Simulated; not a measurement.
**Run report: SrO, single-point calculation**

System: SrO, SMILES [O][Sr].
Method: CCSD(T)/STO-3G, RHF.

A bond length was changed on purpose from its optimised value.

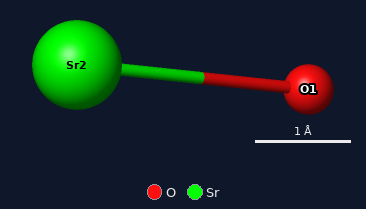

**Figure 1.** The structure (ball-and-stick view, seen at a tilt; atoms are numbered from 1 in the order of the input). Sticks mark near contacts. Bond lengths as drawn: O–Sr 2.87 Å.

Input
```yaml
crystal:
  periodic: [false, false, false]
  atoms:
    - symbol: O
      position_ang: [0.000000, 0.000000, -0.910540]
    - symbol: Sr
      position_ang: [-0.000000, -0.000000, 1.957660]
basis:
  gaussian:
    orbitals: STO-3G
correlation:
  method: ccsd_t
  frozen_orbitals: {O: 1, Sr: 14}
accuracy: high
scf:
  omitted_lower_state_checks: [cluster_reference, increment]
```

Run as:
```bash
dft run in.yaml --threads 1 --pin off --max-ram 3480MiB --events-out events.jsonl --progress --plain --runs-dir runs
```

The program's output
```
Functional definition: HF
  name "HF"
  exchange = exact_x
  correlation = 0
these checks for a lower state are left out or cut short: cluster_reference, increment
368 factors; integrals over basis functions are off by at most 5.2e-9 eV
mean field evaluation 1: about -86316.6356 eV, gradient 3.5e1 eV
mean field evaluation 2: about -86316.6722 eV, gradient 3.5e1 eV
mean field evaluation 4: about -86331.1091 eV, gradient 2.4e1 eV
mean field evaluation 8: about -86336.2730 eV, gradient 1.4e-1 eV
mean field evaluation 16: about -86336.2521 eV, gradient 4.3e-7 eV
mean field evaluation 32: about -86335.4505 eV, gradient 3.4e-9 eV
mean field evaluation 64: about -86336.2497 eV, gradient 3.3e-1 eV
mean field evaluation 96: about -86321.9870 eV, gradient 1.4e1 eV
mean field evaluation 128: about -86330.8716 eV, gradient 2.4e1 eV
mean field -86336.25211456 eV, -3172.7987443965 hartree, gradient 1.5e-8 eV, S^2 0.000000; 11 other end points of the search recorded, 0 dependent functions left out; unrestricted orbitals would lower it
15 core orbitals not correlated: weight in the atoms' cores, before any rotation towards them, 1.000 or more for the frozen orbitals, at most 0.000 for the correlated occupied ones
reference -86336.25211456 eV, -3172.7987443965 hartree; 8, 8 occupied and 4, 4 virtual orbitals, 368 factors
second order -1.10578961 eV of doubles, -0.00000000 eV of singles
cycle   1  -1.37419576 eV  change   -2.7e-1 eV  update   8.5e-2
cycle   2  -1.51746291 eV  change   -1.4e-1 eV  update   4.9e-2
cycle   3  -1.64780689 eV  change   -1.3e-1 eV  update   3.3e-2
cycle   4  -1.72940350 eV  change   -8.2e-2 eV  update   2.4e-2
cycle   5  -1.90944739 eV  change   -1.8e-1 eV  update   1.9e-2
cycle   6  -1.93887736 eV  change   -2.9e-2 eV  update   7.8e-3
cycle   7  -1.93124797 eV  change    7.6e-3 eV  update   5.5e-3
cycle   8  -1.95352883 eV  change   -2.2e-2 eV  update   2.9e-3
cycle   9  -1.95320045 eV  change    3.3e-4 eV  update   2.2e-3
cycle  10  -1.95004050 eV  change    3.2e-3 eV  update   1.8e-3
cycle  11  -1.95233518 eV  change   -2.3e-3 eV  update   1.1e-3
cycle  12  -1.95149638 eV  change    8.4e-4 eV  update   4.2e-4
cycle  13  -1.95166769 eV  change   -1.7e-4 eV  update   2.2e-4
cycle  14  -1.95198537 eV  change   -3.2e-4 eV  update   1.4e-4
cycle  15  -1.95224862 eV  change   -2.6e-4 eV  update   4.9e-5
cycle  16  -1.95224213 eV  change    6.5e-6 eV  update   6.7e-6
cycle  17  -1.95224465 eV  change   -2.5e-6 eV  update   2.8e-6
cycle  18  -1.95224400 eV  change    6.5e-7 eV  update   8.2e-7
cycle  19  -1.95224437 eV  change   -3.6e-7 eV  update   3.7e-7
cycle  20  -1.95224403 eV  change    3.4e-7 eV  update   2.3e-7
cycle  21  -1.95224367 eV  change    3.5e-7 eV  update   1.5e-7
cycle  22  -1.95224297 eV  change    7.0e-7 eV  update   1.0e-7
cycle  23  -1.95224296 eV  change    1.2e-8 eV  update   4.4e-8
cycle  24  -1.95224244 eV  change    5.2e-7 eV  update   2.5e-7
cycle  25  -1.95224099 eV  change    1.4e-6 eV  update   2.2e-7
cycle  26  -1.95224035 eV  change    6.4e-7 eV  update   9.1e-8
cycle  27  -1.95224008 eV  change    2.8e-7 eV  update   2.9e-8
cycle  28  -1.95224006 eV  change    1.6e-8 eV  update   1.1e-8
cycle  29  -1.95224007 eV  change   -4.2e-9 eV  update   7.9e-9
cycle  30  -1.95224007 eV  change   -6.4e-9 eV  update   6.7e-9
cycle  31  -1.95224008 eV  change   -1.2e-8 eV  update   5.4e-9
cycle  32  -1.95224009 eV  change   -2.0e-9 eV  update   4.4e-9
cycle  33  -1.95224009 eV  change  -8.8e-10 eV  update   3.7e-9
cycle  34  -1.95224009 eV  change    1.5e-9 eV  update   2.8e-9
cycle  35  -1.95224009 eV  change   -1.2e-9 eV  update   2.3e-9
cycle  36  -1.95224009 eV  change  -8.1e-10 eV  update   1.9e-9
perturbative correction -0.02461098 eV, -0.0009044368 hartree
Total energy: -86338.22896562 eV, -3172.8713923332 hartree
Checks for a lower state left out: cluster_reference, increment
```

Key numbers

| quantity | value |
| --- | --- |
| outcome | converged |
| total energy | −3172.871392 hartree |
| SCF energy | −3172.798744 hartree |
| MP2 energy | −3172.839381 hartree |
| CCSD energy | −3172.870488 hartree |
| correlation energy | −0.072648 hartree |
| (T) correction | −0.000904 hartree |
| basis functions | 27 |
| T1 diagnostic | 0.021 |
| SCF solution under orbital rotations | stable within restricted orbitals |
| hardware | 1 thread of Arm Neoverse V1, 24 GiB of memory available, shared host |
| wall time | 0.58 s |
| peak memory | 0.08 GiB |
